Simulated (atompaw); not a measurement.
Pseudopotential generation for Ga

- system: gallium (Ga, Z = 31), core [Ar], reference valence 3d10 4s2 4p1, valence charge 13.
- method: PAW (atompaw) potential, PBE, scalar-relativistic, made with atompaw 4.2.0.5

The input:
```
Ga 31
GGA-PBE scalarrelativistic loggrid 1500 logderivrange -3 5 201
4 4 3 0 0 0
4 1 1
0 0 0
c
c
c
v
c
c
v
v
2
2.95 1.24 2.60 2.40
y
0.05
n
y
4.15
n
y
2.65
n
custom rrkj vanderbiltortho sinc
bessel
2.95
2.00
2.95
2.95
0.80
0.80
```

The lines that ask for output files, and the closing END, are left off the end of the input.

Run as:
```bash
atompaw < Ga.input > Ga.log
```

Output:
```
 Completed calculations for Ga (AE)

 Exchange-correlation type: GGA, Perdew-Burke-Ernzerhof

 Radial integration grid is logarithmic
 r0 =   2.7104631E-04 h =   8.4024356E-03   n =      1500 rmax =   8.0000000E+01

 Scalar relativistic calculation

 AEatom converged in  44 iterations
   nz     =  31.00
   delta  =       1.467274956419E-15

 All Electron Orbital energies:
  n  l      occupancy      energy
  1  0      2.0000000E+00 -7.5188853E+02
  2  0      2.0000000E+00 -9.2779179E+01
  3  0      2.0000000E+00 -1.0887057E+01
  4  0      2.0000000E+00 -6.5771896E-01
  2  1      6.0000000E+00 -8.0762989E+01
  3  1      6.0000000E+00 -7.2660233E+00
  4  1      1.0000000E+00 -1.8956760E-01
  3  2      1.0000000E+01 -1.4078300E+00

 Total energy
   Total                    :    -3887.87566036111320

 ---
 Completed calculations for Ga (SC)

 Exchange-correlation type: GGA, Perdew-Burke-Ernzerhof

 Radial integration grid is logarithmic
 r0 =   2.7104631E-04 h =   8.4024356E-03   n =      1500 rmax =   8.0000000E+01

 Scalar relativistic calculation

 SCatom converged in   4 iterations
   nz     =  31.00
   delta  =       4.700205833624E-17

 Valence Electron Orbital energies:
  n  l      occupancy      energy
   4  0      2.0000000E+00 -6.5771896E-01
   4  1      1.0000000E+00 -1.8956760E-01
   3  2      1.0000000E+01 -1.4078300E+00

 Total energy
   Total                    :    -3887.87566035395230
   Valence                  :     -277.71058391715701

 PAW parameters:
       lmax =            2
         rc =    2.9688776739955576
        irc =         1108
   rc_shape =    1.2493301075745393
    rc_vloc =    2.6172789183074654
    rc_core =    2.4063275908263626
   Vloc: truncated form - Vps(r)=A.sin(qr)/r for r<rc
   Projector type: RRKJ pseudization + Vanderbilt ortho.
   Sinc^2 compensation charge shape zeroed at   1.2493E+00

 Number of basis functions     6
 No.   n  nodes  l      Energy         Cp coeff         Occ
  1    4    3    0   -0.6577190E+00  0.5386595E+02  0.2000000E+01
  2  999    4    0    0.5000000E-01  0.2389754E+00  0.0000000E+00
  3    4    2    1   -0.1895676E+00 -0.1960781E+02  0.1000000E+01
  4  999    3    1    0.4150000E+01  0.1159513E+01  0.0000000E+00
  5    3    0    2   -0.1407830E+01 -0.2428555E+00  0.1000000E+02
  6  999    1    2    0.2650000E+01 -0.1538302E-01  0.0000000E+00

 Eigenvalues of overlap operator (in the basis of projectors):
    1        1.04948668E-02
    2        1.48308669E-01
    3        6.55478524E-01
    4        1.41558986E+00
    5        3.66425197E+00
    6        1.67600582E+02

 Orbital leakage outside PAW augmentation regions
   orb  is_core?  %out_of_sphere
   1 0    T          -0.00
   2 0    T           0.00
   3 0    T           0.00
   4 0    F          21.66
   2 1    T           0.00
   3 1    T           0.00
   4 1    F          54.59
   3 2    F           0.22

 Summary of PAW energies
   Total valence energy     :   -277.71044048171086
   Smooth energy            :    237.78321260178862
   One center               :   -515.49365308349945
   Smooth kinetic           :    151.93225233139725
   Vloc energy              :     73.76465067504451
   Smooth exch-corr         :    -17.01406266306176
   One-center xc            :   -133.92157882483738
```

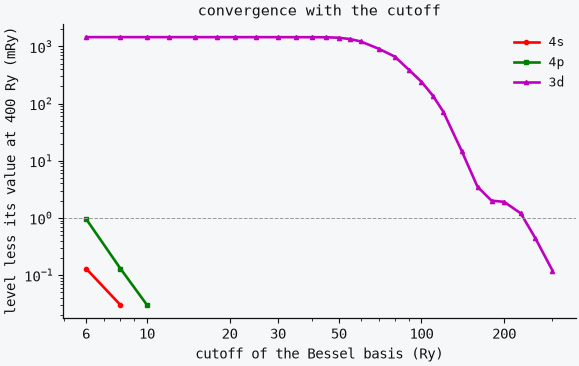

**Figure 1.** The pseudo-atom Hamiltonian at the reference potential is diagonalised in spherical Bessel functions (20 bohr box) up to the cutoff. Curves: distance of each valence level from its value at 400 Ry.

- Hardest occupied shell: 3d: its level needs 260 Ry to come within 1 mRy, against 6 Ry or less for 4s.
- Cutoffs from which each level stays within 1 mRy: 4s: 6 Ry or less; 4p: 6 Ry or less; 3d: 260 Ry.
- Cutoffs for 10 and 1 mRy in the occupation-weighted sum of levels: 260 Ry and over 300 Ry, on the ladder of cutoffs that was run.

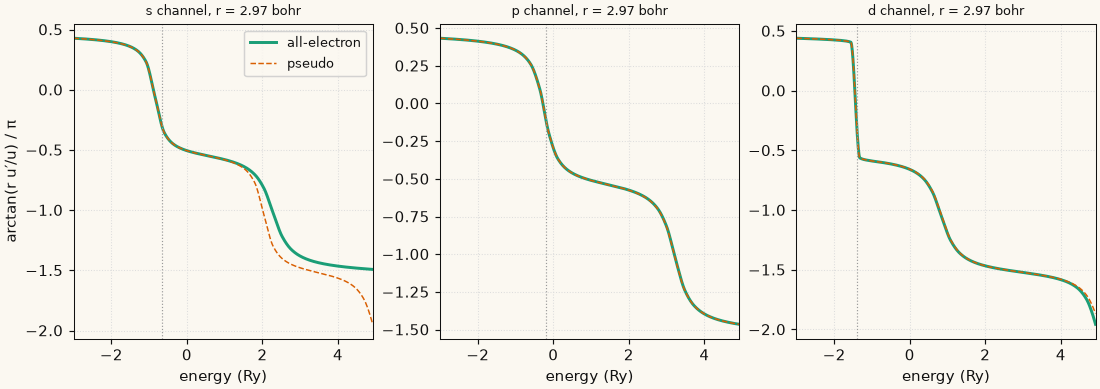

**Figure 2.** Unwrapped phase arctan(r u′/u) in units of π against energy, all-electron (solid) and pseudo (dashed); the pseudo phase is matched to the all-electron one at the reference energy. Here u = r R(r). A near-vertical step is a level narrower than the spacing of the points behind the curves. The dotted line marks the reference energy of the channel.

- Range over which the phases agree within 0.05 rad: s: up to about 1.5 Ry; p: over the whole range drawn; d: up to about 4.5 Ry.
- First channel to depart above its reference energy: the s channel: its phase error passes 0.05 rad 2.1 Ry above its reference energy, against 5.9 Ry for d.

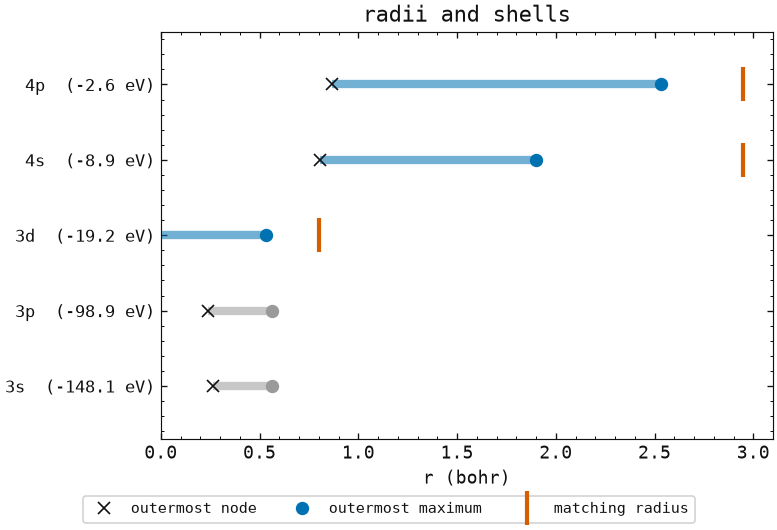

**Figure 3.** Outer shells of the all-electron reference atom: each bar runs from the outermost node (or the nucleus) to the outermost maximum of u(r); the tick is the radius chosen for the pseudo-wave. Shells without a tick have no pseudo-wave of their own. Levels, nodes and maxima are from ld1.x, scalar-relativistic.

- Radii against the shells: 3d: 0.80 bohr, outside the maximum; 4s: 2.95 bohr, outside the maximum; 4p: 2.95 bohr, outside the maximum.

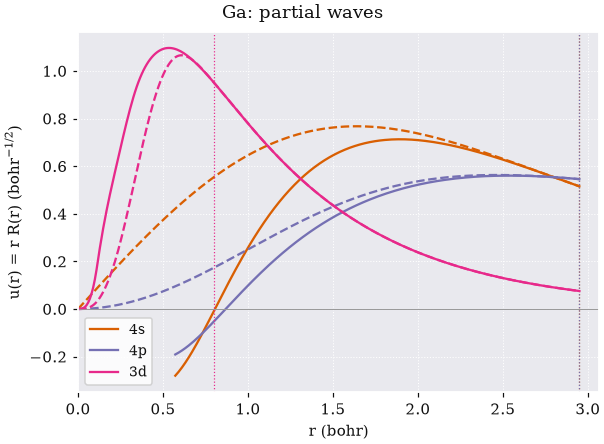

**Figure 4.** Pseudo-waves (dashed) against the all-electron radial functions (solid). Dotted lines mark the matching radii. The innermost oscillations of some all-electron curves aren't drawn. Pseudo-waves: 4s has no node; 4p has no node; 3d has no node.

Summary:

- outcome: generated
- cutoffs needed: 260 Ry and over 300 Ry (the cutoffs, on a coarse ladder, from which the occupation-weighted sum of valence levels, in a spherical-Bessel basis at the reference potential, stays within 10 and 1 mRy of its value at 400 Ry); ghost states and empty shells don't enter this sum
- ghost test: no ghost state below the valence levels in the s, p, d, f channels (spherical-Bessel basis up to 400 Ry, 20 bohr box)
- lowest eigenvalue of the overlap operator S in a Bessel basis (separate test): 0.7 (s channel)
- overlap eigenvalues printed by atompaw (projector basis): 0.0105, 0.148, 0.655, 1.42, 3.66, 168
- share of each valence orbital outside the PAW sphere: 4s 22 %, 4p 55 %, 3d 0 %
- range over which the phases arctan(r u′/u) at the test radius agree within 0.05 rad (a looser test near the poles than one of phase shifts): s: up to about 1.5 Ry; p: over the whole range computed; d: up to about 4.5 Ry
- valence energy, all-electron and PAW: −277.7106 and −277.7104 Ry
- hardware: 1 CPU thread, shared host
- wall time: 5.5 s
